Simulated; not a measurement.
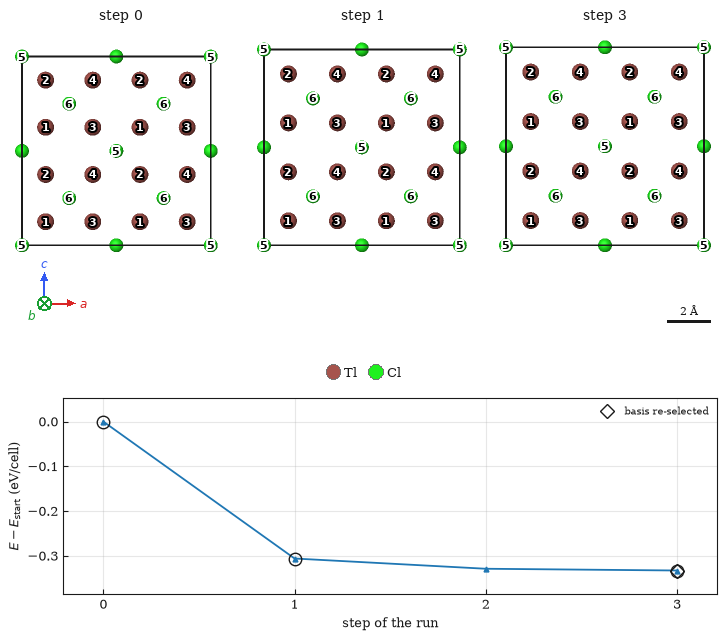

Frames of a relaxation of crystalline Tl₂Cl (built on the cubic Laves (C15)_227 type) (coarse preliminary run), marked on the history of the run. Style: ball-and-stick. Shown: the conventional cell (4 times the calculation's cell), along the b axis. Lengths and directions refer to the drawn axes.

Case: cubic Laves (C15) type (Fd-3m, No. 227).

Method: DFT PBE, scalar-relativistic, plane waves, PAW.

Input file:
```yaml
crystal:
  lattice:
    - [0.0, 4.3935486418, 4.3935486418]
    - [4.3935486418, 0.0, 4.3935486418]
    - [4.3935486418, 4.3935486418, 0.0]
  atoms:
    - { symbol: Tl, position: [0.625, 0.625, 0.625] }
    - { symbol: Tl, position: [0.125, 0.625, 0.625] }
    - { symbol: Tl, position: [0.625, 0.625, 0.125] }
    - { symbol: Tl, position: [0.625, 0.125, 0.625] }
    - { symbol: Cl, position: [0.0, 0.0, 0.0] }
    - { symbol: Cl, position: [0.25, 0.25, 0.25] }
basis:
  ecutwfc: 420
kpoints:
  mp_grid: { grid: [4, 4, 4] }
hamiltonian:
  xc: pbe
scf:
  occupations: { method: gaussian, width: 0.1 }
  lower_state_search: "off"
output:
  forces: true
  stress: true
  eigenvalues: true
relax:
  adjacent_minimum: "off"
  f_tol: 0.04
  max_steps: 70
  cell: { stress_tol: 0.4 }
```

Run as
```bash
dft run input.yaml --threads 1 --pin off --max-ram 2560MiB --backend cpu --events-out ev --progress --plain --runs-dir out
```

Q: Describe the path.

A: No atom moves by more than 0.005 Å relative to the cell. Cell: a = b = c 8.787 → 9.217 Å (+4.9 %). Volume +15.4 %. The space group stays Fd-3m (No. 227). The energy falls by 0.333 eV per cell of the calculation in 2 accepted moves (3 points after the start). All forces vanish by symmetry, so only the cell relaxes. Pressure: 4.43 GPa at the start and 0.24 GPa at the end. At 1 point the geometry stayed and the basis and grid were re-selected for the new cell (energy shift of 3.9 meV per cell of the calculation at most each time). The run took 9.3 s on 1 thread of Intel(R) Xeon(R) 6975P-C (Granite Rapids) (shared host), peak memory 0.48 GiB. Energy changes below include the shifts from bases selected anew. From step 0 to 1: volume +11.6 %, energy −0.306 eV per cell of the calculation. From step 1 to 3: volume +3.4 %, energy −26.8 meV per cell of the calculation.
